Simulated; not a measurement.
# Thickness series of a NbN/SiC/Mo junction

How fast does the current through NbN/SiC/Mo fall with each added layer? The lower electrode is NbN rock salt(001), the upper one Mo bcc(001); the barrier is SiC zinc blende(001) (Si and Si faces). In the first transport cell, after relaxation, the nearest pair of electrode and barrier is Nb–Si at 2.75 Å, at a slant, at the lower face and Mo–Si at 2.65 Å, at a slant, at the upper one. All share a net of side 3.111 Å, which strains the lower electrode by -0.5 %, the upper one by -1.2 % and the barrier by +0.4 %, against typed lattice constants near PBE's. The first steps treat the bulk electrodes alone.

Program: an electronic-structure code. Level of theory: PBE DFT, plane waves, PAW files, in the first sound run; inputs show where later runs differ. Results are calculated unless marked as measured.

### 1. The starting structure

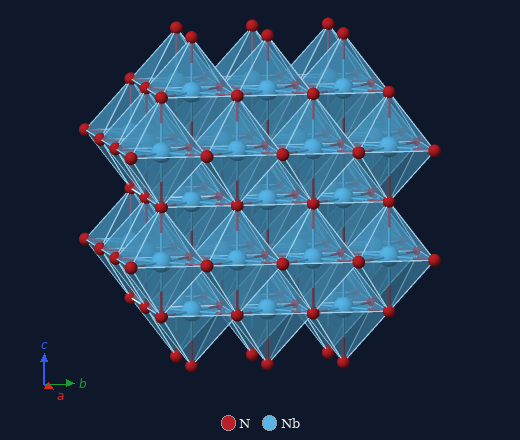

The starting structure, seen slightly off an axis (nitrogen red, niobium blue). 2×3×2 cells are drawn. Some periodic images of atoms are drawn too.

Structure file:

```cif
data_structure
_symmetry_space_group_name_H-M 'I4/mmm'
_symmetry_Int_Tables_number 139
_cell_length_a 3.1110
_cell_length_b 3.1110
_cell_length_c 4.4343
_cell_angle_alpha 90.000
_cell_angle_beta 90.000
_cell_angle_gamma 90.000
_cell_volume 42.92
loop_
_atom_site_label
_atom_site_type_symbol
_atom_site_symmetry_multiplicity
_atom_site_Wyckoff_symbol
_atom_site_fract_x
_atom_site_fract_y
_atom_site_fract_z
_atom_site_occupancy
N1 N 2 a 0.00000 0.00000 0.00000 1
Nb1 Nb 2 b 0.50000 0.50000 0.00000 1
```

### 2. Layer spacing of the electrode, 4 atoms, electrode NbN rock salt(001)

The electrode is held to the junction's net and relaxed along the normal; its spacing is used for the ideal lead layers.

Input file input.yaml:

```yaml
crystal:
  lattice:
    - [3.111, 0.0, 0.0]
    - [0.0, 3.111, 0.0]
    - [0.0, 0.0, 4.4342671252]
  atoms:
    - { symbol: "N", position: [0.0, 0.0, 0.0] }
    - { symbol: Nb, position: [0.5, 0.5, 0.0] }
    - { symbol: "N", position: [0.5, 0.5, 0.5] }
    - { symbol: Nb, position: [0.0, 0.0, 0.5] }
kpoints:
  mp_grid: { grid: [12, 12, 7] }
scf:
  occupations: { method: fermi_dirac, width: 0.1 }
  max_iter: 150
hamiltonian:
  xc: pbe
relax:
  f_tol: 0.01
  max_steps: 40
  cell: { fix: [a, b, angles] }
```

Run with:

```bash
dft run input.yaml --threads 4 --pin off --max-ram 12288MiB --backend cpu --events-out ev --progress --plain --runs-dir out
```

Numbers of over 12 decimals in the logs are rounded to 6 here.

Output:

```text
Engine: dft, aarch64-unknown-linux-gnu
Pseudopotentials: kind: paw
Pseudopotential: N, paw, valence charge 5, recommended cutoff 420 eV (normal), N.paw
Pseudopotential: Nb, paw, valence charge 13, recommended cutoff 420 eV (normal), Nb.paw
Functional definition: PBE
  parameter kappa = 0.804
  parameter beta = 0.066725
  exchange = pbe_x(kappa = kappa, mu = beta*pi^2/3)
  correlation = pbe_c(beta = beta)
Crystal: 4 atoms, lattice volume = 42.916 Å³
Basis set: ecut = 420 eV, 855 PW (Γ), exchange–correlation on 48×48×60 points (8 copies of the dense FFT grid, shifted against one another)
Bands: 22, of which v1, the nominal top of the filled ones, is band 18 counted from 1 (17 counted from 0)
Symmetry: 32 space group operations
Space group: I4/mmm (ITA 139), of the structure as read, at distance tolerance 3.5e-5 Å
k-points: 112 of 1008
Non-local potential: N, projectors of the file, l = 0: 2, l = 1: 2, l = 2: 1
Non-local potential: Nb, projectors of the file, l = 0: 3, l = 1: 2, l = 2: 2, l = 3: 1
PAW form: soft (Blöchl's): semilocal exchange-correlation on the pseudo side does not see the compensation charge
PAW one-centre angular grid: N, 110 points (default); XC on 64 Gauss nodes
PAW one-centre angular grid: Nb, 590 points (default); XC on 64 Gauss nodes
Initial density: superposition of atomic densities (neutral atoms: chi_scale 0, normalization atom), corrected by the library's trained network
Initial wavefunctions: pseudopotential atomic-orbital guess
Functional: x = pbe(κ = 0.804, μ = 0.219515), c = pbe(β = 0.066725)
SCF iter   1: F=—  HF=-9876.454244 eV  |F-HF|=—  |Δ(HF+E_count)|=         —  Δρ=1.86e-3  dr2=5.39e-4  ethr=1.77e-3  ⟨swp⟩=5.0  Hψ=23363  notcnv=0
automatic band count: the SCF goes on with 26 bands, as 22 were too few: the levels above may hold too much charge
preconditioner: auto → Kerker (q_TF=auto, 2.650 Å⁻¹)  [metal: Δε(μ)=0.008 eV  Ē_g=10.084 eV  σ=0.100 eV  W_gap=0.02  n_scr=14 (ndim 8)  ℏωp=25.3 eV  f_vac=0.000  D(μ)=1.89/eV (n_scr^D=14)]
SCF iter   2: F=—  HF=-9876.454080 eV  |F-HF|=—  |Δ(HF+E_count)|=   1.64e-4  Δρ=1.13e-3  dr2=2.35e-4  ethr=1.50e-6  ⟨swp⟩=2.0  Hψ=5151  notcnv=0
SCF iter   3: F=—  HF=-9876.454275 eV  |F-HF|=—  |Δ(HF+E_count)|=   1.95e-4  Δρ=1.86e-4  dr2=1.32e-5  ethr=6.52e-7  ⟨swp⟩=2.0  Hψ=3826  notcnv=0
SCF iter   4: F=—  HF=-9876.454480 eV  |F-HF|=—  |Δ(HF+E_count)|=   2.05e-4  Δρ=8.45e-5  dr2=2.54e-6  ethr=3.65e-8  ⟨swp⟩=2.6  Hψ=4495  notcnv=0
iter 5 did not close the SCF: its close was put off for the readings that it lacked (scf_convergence_deferred on its scf_iter line)
SCF iter   5: F=-9876.454481 eV  HF=-9876.454481 eV  |F-HF|=1.69e-8  |Δ(HF+E_count)|=   2.07e-7  Δρ=1.14e-5  dr2=2.18e-8  ethr=7.05e-9  ⟨swp⟩=2.2  Hψ=4148  notcnv=0
SCF iter   6: F=-9876.454481 eV  HF=-9876.454481 eV  |F-HF|=6.80e-10  |Δ(HF+E_count)|=   1.81e-8  Δρ=1.95e-6  dr2=8.19e-10  ethr=6.06e-11  ⟨swp⟩=1.9  Hψ=8630  notcnv=0
SCF 1 converged in 6 iterations: F = -9876.454481 eV  dr2 = 8.19e-10
  greatest PAW one-centre occupation: 0.998 electrons in one spin orbital (limit 2), on the Nb atom at site 3 (counted from 0), in its partial waves of l = 0
relax step   1: F+E_penalty+E_count = -9876.45448059 eV  Δ(F+E_penalty+E_count) = +0.000e0 eV  max|allowed force component| = 4.303e-29 eV/Å  Δτ_max = 0.0000 Å  P = +2.315 GPa  Ω = 42.916 Å³  fix = [a, b, alpha, beta, gamma]  reactions: a +3.551, b +3.551 GPa  (6 SCF iters, dr2 threshold 1.00e-7 eV, accepted)
Crystal: 4 atoms, lattice volume = 42.906 Å³
Bands: 26, of which v1, the nominal top of the filled ones, is band 18 counted from 1 (17 counted from 0)
Initial density: handed on by an earlier stage of this run
Initial wavefunctions: those handed on with the density
iter 1 solved again at ethr=4.30e-9 eV; its pass at ethr=3.10e-3 eV (dr2=1.55e-6 eV) is discarded
SCF iter   1: F=—  HF=-9876.454305 eV  |F-HF|=—  |Δ(HF+E_count)|=         —  Δρ=6.90e-5  dr2=1.65e-6  ethr=4.30e-9  ⟨swp⟩=2.0  Hψ=13139  notcnv=0
preconditioner: auto → Kerker (q_TF=auto, 2.650 Å⁻¹)  [metal: Δε(μ)=0.016 eV  Ē_g=10.081 eV  σ=0.100 eV  W_gap=0.04  n_scr=14 (ndim 8)  ℏωp=25.4 eV  f_vac=0.000  D(μ)=1.89/eV (n_scr^D=14)]
SCF iter   2: F=—  HF=-9876.454512 eV  |F-HF|=—  |Δ(HF+E_count)|=   2.08e-4  Δρ=4.05e-5  dr2=5.94e-7  ethr=4.30e-9  ⟨swp⟩=2.0  Hψ=4616  notcnv=0
iter 3 did not close the SCF: its close was put off for the readings that it lacked (scf_convergence_deferred on its scf_iter line)
SCF iter   3: F=-9876.454512 eV  HF=-9876.454512 eV  |F-HF|=3.13e-9  |Δ(HF+E_count)|=   1.57e-7  Δρ=8.81e-6  dr2=1.44e-8  ethr=1.65e-9  ⟨swp⟩=2.0  Hψ=3813  notcnv=0
iter 4 did not close the SCF: its close was put off for the readings that it lacked (scf_convergence_deferred on its scf_iter line)
SCF iter   4: F=-9876.454512 eV  HF=-9876.454512 eV  |F-HF|=1.71e-10  |Δ(HF+E_count)|=   1.71e-9  Δρ=2.71e-6  dr2=1.56e-9  ethr=4.01e-11  ⟨swp⟩=2.0  Hψ=3783  notcnv=0
iter 5 did not close the SCF: its close was put off for the readings that it lacked (scf_convergence_deferred on its scf_iter line)
SCF iter   5: F=-9876.454512 eV  HF=-9876.454512 eV  |F-HF|=2.91e-11  |Δ(HF+E_count)|=  2.84e-10  Δρ=7.20e-7  dr2=9.10e-11  ethr=4.32e-12  ⟨swp⟩=2.0  Hψ=4366  notcnv=0
SCF iter   6: F=-9876.454512 eV  HF=-9876.454512 eV  |F-HF|=1.82e-12  |Δ(HF+E_count)|=  4.18e-11  Δρ=1.44e-7  dr2=4.55e-12  ethr=1.00e-12  ⟨swp⟩=1.0  Hψ=6272  notcnv=0
SCF 2 converged in 6 iterations: F = -9876.454512 eV  dr2 = 4.55e-12
relax step   2: F+E_penalty+E_count = -9876.45451225 eV  Δ(F+E_penalty+E_count) = -3.166e-5 eV  max|allowed force component| = 3.155e-30 eV/Å  Δτ_max = 0.0000 Å  P = +2.388 GPa  Ω = 42.906 Å³  energy of the carried Pulay correction = +2.676e-5 eV  fix = [a, b, alpha, beta, gamma]  reactions: a +3.582, b +3.582 GPa  (6 SCF iters, dr2 threshold 6.07e-8 eV, accepted)
Initial wavefunctions: pseudopotential atomic-orbital guess (no wavefunctions were taken with the density)
iter 1 solved again at ethr=4.05e-8 eV; its pass at ethr=3.10e-3 eV (dr2=1.46e-5 eV) is discarded
SCF iter   1: F=—  HF=-9876.454270 eV  |F-HF|=—  |Δ(HF+E_count)|=         —  Δρ=1.18e-5  dr2=2.54e-8  ethr=4.05e-8  ⟨swp⟩=3.0  Hψ=19776  notcnv=0
SCF iter   2: F=—  HF=-9876.454478 eV  |F-HF|=—  |Δ(HF+E_count)|=   2.08e-4  Δρ=4.68e-6  dr2=4.09e-9  ethr=7.05e-11  ⟨swp⟩=3.1  Hψ=5750  notcnv=0
SCF iter   3: F=—  HF=-9876.454478 eV  |F-HF|=—  |Δ(HF+E_count)|=   1.10e-9  Δρ=3.21e-6  dr2=1.86e-9  ethr=1.14e-11  ⟨swp⟩=1.0  Hψ=2912  notcnv=0
iter 4 did not close the SCF: its close was put off for the readings that it lacked (scf_convergence_deferred on its scf_iter line)
SCF iter   4: F=-9876.454478 eV  HF=-9876.454478 eV  |F-HF|=5.46e-12  |Δ(HF+E_count)|=   1.07e-9  Δρ=4.43e-7  dr2=3.86e-11  ethr=5.16e-12  ⟨swp⟩=2.5  Hψ=4228  notcnv=0
iter 5 did not close the SCF: its close was put off for the readings that it lacked (scf_convergence_deferred on its scf_iter line)
SCF iter   5: F=-9876.454478 eV  HF=-9876.454478 eV  |F-HF|=5.46e-12  |Δ(HF+E_count)|=  5.46e-12  Δρ=3.29e-7  dr2=2.16e-11  ethr=1.00e-12  ⟨swp⟩=1.0  Hψ=2912  notcnv=0
iter 6 did not close the SCF: its close was put off for the readings that it lacked (scf_convergence_deferred on its scf_iter line)
SCF iter   6: F=-9876.454478 eV  HF=-9876.454478 eV  |F-HF|=1.82e-12  |Δ(HF+E_count)|=  1.09e-11  Δρ=2.14e-7  dr2=8.44e-12  ethr=1.00e-12  ⟨swp⟩=1.0  Hψ=2912  notcnv=0
iter 7 did not close the SCF: its close was put off for the readings that it lacked (scf_convergence_deferred on its scf_iter line)
SCF iter   7: F=-9876.454478 eV  HF=-9876.454478 eV  |F-HF|=0.00e0  |Δ(HF+E_count)|=    0.00e0  Δρ=9.88e-8  dr2=1.73e-12  ethr=1.00e-12  ⟨swp⟩=1.0  Hψ=2912  notcnv=0
SCF iter   8: F=-9876.454478 eV  HF=-9876.454478 eV  |F-HF|=3.64e-12  |Δ(HF+E_count)|=  3.64e-12  Δρ=4.07e-8  dr2=2.98e-13  ethr=1.00e-12  ⟨swp⟩=2.0  Hψ=6957  notcnv=0
SCF 3 converged in 8 iterations: F = -9876.454478 eV  dr2 = 2.98e-13
relax step   3: F+E_penalty+E_count = -9876.45447775 eV  Δ(F+E_penalty+E_count) = +3.450e-5 eV  max|allowed force component| = 1.479e-30 eV/Å  Δτ_max = 0.0000 Å  P = +2.387 GPa  Ω = 42.906 Å³  fix = [a, b, alpha, beta, gamma]  reactions: a +3.581, b +3.581 GPa  stress off target by 3.78e-4 GPa on what of the cell is left free  SCF on the basis re-selected at this cell (its energy is not comparable with the rows above)  (8 SCF iters)
basis re-selected at this cell: Δ(F+E_penalty+E_count) = +3.450e-5 eV, ΔP = -0.001 GPa vs the last step (what re-selecting the basis moved, of the pressure what is left beyond the Pulay correction that the steps carried, after the strain that the cell walked since its last selection, with what the two solves' SCF thresholds leave and, on support functions, any second-order correction that the steps lacked; it is no m [...]
SCF converged after 8 iterations
Free energy (F): -9876.454478 eV
Harris-Foulkes:  -9876.454478 eV  (|F-HF|=3.64e-12)
Internal energy: -9876.393042 eV  (E = F + TS)
E sigma→0 (E₀):  -9876.423760 eV
Entropy (-TS):   -0.061436 eV (-15.359 meV/atom)
Fermi energy:    20.312806 eV
--- Per-component energies (eV) ---
  E_band       = -28.450057
  E_kinetic    = 1056.194198
  E_local      = -1461.283633  (includes V_loc(G=0)·N_el)
  E_nonlocal   = 327.534205
  E_hartree    = 441.683265
  E_xc         = -474.228109
  E_vxc        = -582.913562  (∫ρ·V_xc dr)
  E_paw        = -6400.077078  (= ΣΔE_a)
  E_vpaw       = -251.347968  (= ΣTr[D̂ρ^β])
  E_aug_tail   = 0.000173  (compensation charges beyond the density's cutoff)
  E_ewald      = -3366.216063
  E_smearing   = -0.061436  (= −TS)
  E_closure    = 0.000000  (closes the sum)
  Σ components = -9876.454478   (vs F -9876.454478, Δ=0.00e0)
--- Forces (eV/Å), atoms counted from 1 ---
  atom   1  N      0.00000000     0.00000000     0.00000000
  atom   2  Nb     0.00000000    -0.00000000     0.00000000
  atom   3  N      0.00000000    -0.00000000    -0.00000000
  atom   4  Nb     0.00000000    -0.00000000     0.00000000
  max |Σ_I F_I| component: 4.34e-30 eV/Å
--- Stress (GPa, compression-positive) ---
        3.581001      -0.000000       0.000000
       -0.000000       3.581001      -0.000000
        0.000000      -0.000000      -0.000378
  P = ⅓ Tr σ = 2.3872 GPa (23.872 kbar)
--- Relaxed structure (2 steps of the walk, 2 accepted, 1 SCFs on fresh bases) ---
  F+E_penalty+E_count = -9876.45447775 eV   max|allowed force component| = 1.479e-30 eV/Å   (the final SCF, on the basis selected at the relaxed cell)
  cell:  # Å, volume = 42.9061 Å³
    - [3.111, 0, 0]
    - [0, 3.111, 0]
    - [0, 0, 4.433219]
  atoms:
    - { symbol: N, position: [0.0, 0.0, 0.0] }
    - { symbol: Nb, position: [0.5, 0.5, 0] }
    - { symbol: N, position: [0.5, 0.5, 0.5] }
    - { symbol: Nb, position: [0, 0.0, 0.5] }
```

Elapsed: 6.9 s, on 4 threads of Arm Neoverse V1, shared host; peak memory 0.41 GiB; 21 s of CPU time.

Little changed from the start: no atom moved by 0.005 Å and no cell edge by 0.1 %.

Numbers from this step:

- free energy: -9876.4545 eV
- Fermi energy: 20.31 eV
- pressure: 2.387 GPa

### 3. Layer spacing of the electrode, 2 atoms, electrode Mo bcc(001)

System of this step: Mo. Symmetry: I4/mmm, No. 139, tetragonal system. The conventional cell has a = 3.111 Å, b = 3.111 Å, c = 3.177 Å, α = 90.00°, β = 90.00°, γ = 90.00°. Nearest to Mo lie 8 Mo at 2.71 Å.

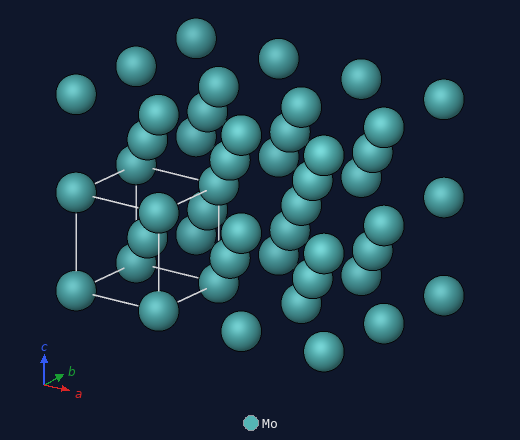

The cell of this step (molybdenum teal). 3×2×2 cells are drawn. Some periodic images of atoms are drawn too.

The electrode is held to the junction's net and relaxed along the normal; its spacing is used for the ideal lead layers.

input.yaml, the sections that differ from step 2:

```yaml
crystal:
  lattice:
    - [3.111, 0.0, 0.0]
    - [0.0, 3.111, 0.0]
    - [0.0, 0.0, 3.1773]
  atoms:
    - { symbol: Mo, position: [0.0, 0.0, 0.0] }
    - { symbol: Mo, position: [0.5, 0.5, 0.5] }
kpoints:
  mp_grid: { grid: [12, 12, 10] }
# scf, hamiltonian, relax: as in step 2
```

Output:

```text
[...]
Crystal: 2 atoms, lattice volume = 30.751 Å³
Basis set: ecut = 420 eV, 619 PW (Γ), exchange–correlation on 48×48×48 points (8 copies of the dense FFT grid, shifted against one another)
Bands: 18, of which v1, the nominal top of the filled ones, is band 14 counted from 1 (13 counted from 0)
Symmetry: 32 space group operations
[...]
k-points: 168 of 1440
[...]
SCF iter   1: F=—  HF=-9912.039159 eV  |F-HF|=—  |Δ(HF+E_count)|=         —  Δρ=3.10e-3  dr2=1.32e-3  ethr=1.77e-3  ⟨swp⟩=5.1  Hψ=13401  notcnv=0
[...]
SCF iter   6: F=-9912.038981 eV  HF=-9912.038981 eV  |F-HF|=2.39e-8  |Δ(HF+E_count)|=   1.43e-7  Δρ=1.26e-5  dr2=2.79e-8  ethr=3.57e-10  ⟨swp⟩=4.0  Hψ=10489  notcnv=0
SCF 1 converged in 6 iterations: F = -9912.038981 eV  dr2 = 2.79e-8
[...]
relax step   1: F+E_penalty+E_count = -9912.03898126 eV  Δ(F+E_penalty+E_count) = +0.000e0 eV  max|allowed force component| = 1.726e-30 eV/Å  Δτ_max = 0.0000 Å  P = +7.362 GPa  Ω = 30.751 Å³  fix = [a, b, alpha, beta, gamma]  reactions: a +9.670, b +9.670 GPa  (6 SCF iters, dr2 threshold 1.00e-7 eV, accepted)
Crystal: 2 atoms, lattice volume = 31.313 Å³
[...]
SCF iter   6: F=-9912.033494 eV  HF=-9912.033494 eV  |F-HF|=3.64e-12  |Δ(HF+E_count)|=  3.71e-10  Δρ=2.41e-7  dr2=5.82e-12  ethr=3.66e-12  ⟨swp⟩=1.0  Hψ=9024  notcnv=0
SCF 2 converged in 6 iterations: F = -9912.033494 eV  dr2 = 5.82e-12
relax step   2: F+E_penalty+E_count = -9912.03349400 eV  Δ(F+E_penalty+E_count) = +5.487e-3 eV  max|allowed force component| = 6.409e-30 eV/Å  Δτ_max = 0.0000 Å  P = +2.455 GPa  Ω = 31.313 Å³  energy of the carried Pulay correction = -1.754e-4 eV  fix = [a, b, alpha, beta, gamma]  (6 SCF iters, dr2 threshold 2.00e-7 eV, rejected (line search))
Crystal: 2 atoms, lattice volume = 30.936 Å³
[...]
SCF iter   6: F=-9912.040428 eV  HF=-9912.040428 eV  |F-HF|=1.82e-12  |Δ(HF+E_count)|=  2.00e-10  Δρ=1.77e-7  dr2=2.70e-12  ethr=1.00e-12  ⟨swp⟩=5.9  Hψ=13830  notcnv=0
SCF 3 converged in 6 iterations: F = -9912.040428 eV  dr2 = 2.70e-12
relax step   3: F+E_penalty+E_count = -9912.04042848 eV  Δ(F+E_penalty+E_count) = -1.447e-3 eV  max|allowed force component| = 2.071e-30 eV/Å  Δτ_max = 0.0000 Å  P = +5.682 GPa  Ω = 30.936 Å³  energy of the carried Pulay correction = -5.819e-5 eV  fix = [a, b, alpha, beta, gamma]  reactions: a +8.586, b +8.586 GPa  (6 SCF iters, accepted)
[...]
relax step   4: F+E_penalty+E_count = -9912.04043439 eV  Δ(F+E_penalty+E_count) = -5.900e-6 eV  max|allowed force component| = 1.021e-29 eV/Å  Δτ_max = 0.0000 Å  P = +5.756 GPa  Ω = 30.928 Å³  energy of the carried Pulay correction = -5.557e-5 eV  fix = [a, b, alpha, beta, gamma]  reactions: a +8.634, b +8.634 GPa  (6 SCF iters, dr2 threshold 3.99e-8 eV, accepted)
[...]
SCF iter   8: F=-9912.040489 eV  HF=-9912.040489 eV  |F-HF|=3.64e-12  |Δ(HF+E_count)|=  3.64e-12  Δρ=1.12e-10  dr2=1.25e-18  ethr=1.00e-12  ⟨swp⟩=1.0  Hψ=6722  notcnv=0
SCF 5 converged in 8 iterations: F = -9912.040489 eV  dr2 = 1.25e-18
relax step   5: F+E_penalty+E_count = -9912.04048933 eV  Δ(F+E_penalty+E_count) = -5.495e-5 eV  max|allowed force component| = 1.627e-30 eV/Å  Δτ_max = 0.0000 Å  P = +5.755 GPa  Ω = 30.928 Å³  fix = [a, b, alpha, beta, gamma]  reactions: a +8.633, b +8.633 GPa  stress off target by 9.13e-4 GPa on what of the cell is left free  SCF on the basis re-selected at this cell (its energy is not comparable with the rows above)  (8 SCF iters)
basis re-selected at this cell: Δ(F+E_penalty+E_count) = -5.495e-5 eV, ΔP = -0.001 GPa vs the last step (what re-selecting the basis moved, of the pressure what is left beyond the Pulay correction that the steps carried, after the strain that the cell walked since its last selection, with what the two solves' SCF thresholds leave and, on support functions, any second-order correction that the steps lacked; it is no m [...]
SCF converged after 8 iterations
Free energy (F): -9912.040489 eV
[...]
Internal energy: -9912.000406 eV  (E = F + TS)
E sigma→0 (E₀):  -9912.020448 eV
Entropy (-TS):   -0.040083 eV (-20.042 meV/atom)
Fermi energy:    21.380271 eV
[...]
--- Stress (GPa, compression-positive) ---
        8.632706      -0.000000       0.000000
       -0.000000       8.632706       0.000000
        0.000000       0.000000      -0.000913
  P = ⅓ Tr σ = 5.7548 GPa (57.548 kbar)
--- Band table (eV; the first three rows and the last of 168) ---
  k-point 0: bands = [... 10 lower, 15.8910, 19.8924, 19.8924, 20.1985, 22.8461, 23.2392, 25.3484, 25.4440]
  k-point 1: bands = [... 10 lower, 16.0051, 19.8964, 19.8964, 20.2925, 22.5542, 23.3169, 24.8711, 24.8711]
  k-point 2: bands = [... 10 lower, 16.4999, 19.9338, 19.9338, 20.5709, 21.7840, 23.5281, 23.7292, 23.7292]
  k-point 167: bands = [... 10 lower, 18.7767, 18.7767, 18.7767, 18.7767, 23.7350, 23.7350, 23.9644, 23.9644]
--- Relaxed structure (4 steps of the walk, 3 accepted, 1 SCFs on fresh bases) ---
[...]
cell:  # Å, volume = 30.9280 Å³
    - [3.111, 0, 0.0]
    - [0, 3.111, 0.0]
    - [0.0, 0.0, 3.195598]
  atoms:
    - { symbol: Mo, position: [0.0, 0.0, 0.0] }
    - { symbol: Mo, position: [0.5, 0.5, 0.5] }
```

Elapsed: 6.6 s, on 4 threads; peak memory 0.39 GiB.

The steps of the relaxation:

```csv
step,energy less that of the first step (eV),largest force component (eV/Å),pressure (GPa),volume (Å³)
1,0.0000,0.0000,7.36,30.75
2,0.0055,0.0000,2.45,31.31
3,-0.0014,0.0000,5.68,30.94
4,-0.0015,0.0000,5.76,30.93
5*,-0.0015,0.0000,5.75,30.93
```

Relaxation steps marked * repeat the geometry before them on a plane-wave basis chosen anew for their cell, so energy and pressure can jump there. Relaxation step 2 was tried and not accepted.

The run keeps the 32 symmetry operations that it works with, so distortions that break them were not tested.

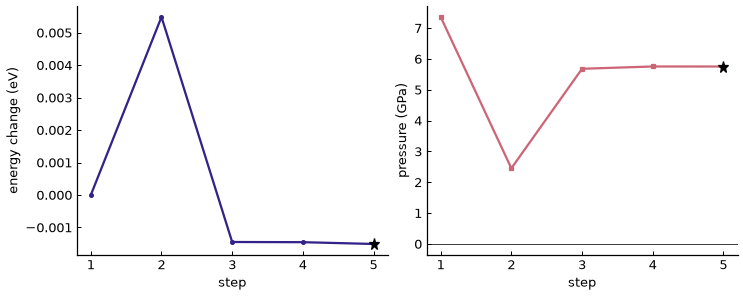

Energy and pressure along the relaxation. Stars mark steps on a basis chosen anew.

| conventional cell, symmetrised | before | after | change |
| --- | --- | --- | --- |
| a (Å) | 3.111 | 3.111 | +0.0 % |
| b (Å) | 3.111 | 3.111 | +0.0 % |
| c (Å) | 3.177 | 3.196 | +0.6 % |
| volume (Å³/atom) | 15.38 | 15.46 | +0.6 % |

Final coordinates:

```
Mo
1.0
     3.11100    0.00000    0.00000
     0.00000    3.11100    0.00000
     0.00000    0.00000    3.19560
Mo
2
Cartesian
  0.0000 0.0000 0.0000
  1.5555 1.5555 1.5978
```

Numbers from this step:

- free energy: -9912.0405 eV
- Fermi energy: 21.38 eV
- pressure: 5.755 GPa

The cell grew by 0.6 % in volume.

(Continued in part 2 of 7.)

[Logs are printed without paths, hosts, clocks, repeated set-up lines and the standing remarks that a program may print on its own settings, such as how far it seeks lower states.]

[Hosts, paths, dates, database ids (printed as entryN), source tags and the programs' standing remarks are cut or masked in the printed files.]
